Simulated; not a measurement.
# STM images of three layers of 1T-SbTeI

Constant-current images of three layers of 1T-SbTeI, simulated with LDA, 18 × 18 k-points in the plane, at a sample bias of −0.8 V and +0.8 V. Heights count from the topmost atom.

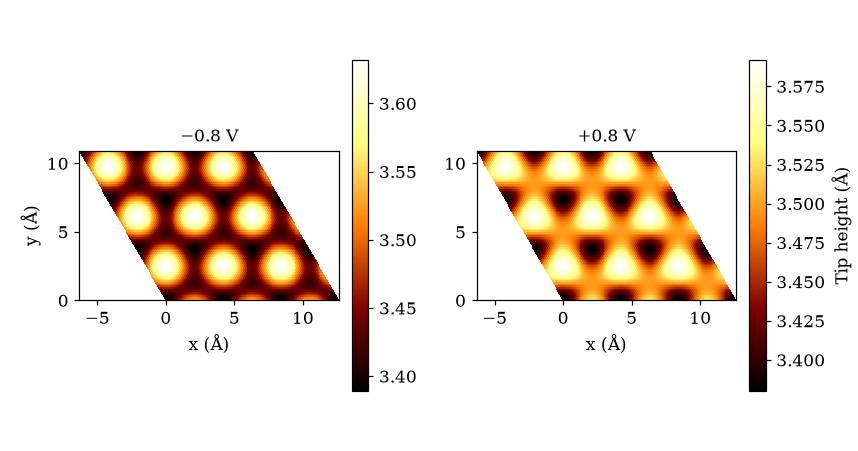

At −0.8 V, where electrons tunnel out of filled states of the sample, the tip stands highest over a Te atom of the outermost layer, and its height varies by 0.24 Å. At +0.8 V, where electrons tunnel into empty states of the sample, the tip stands highest over a Te atom of the outermost layer, and its height varies by 0.21 Å. Both polarities show the maximum at the same kind of site. The images rest on the density of states at the tip's centre (Tersoff–Hamann), without a real tip's shape or forces. Whether such a sheet can be made isn't tested here.

The run (SCF and DOS, LDA, SbTeI, 9 atoms, k-mesh 18×18×1, cutoff 420 eV) took 2.7 min on 4 threads of Arm Neoverse V2, shared host.
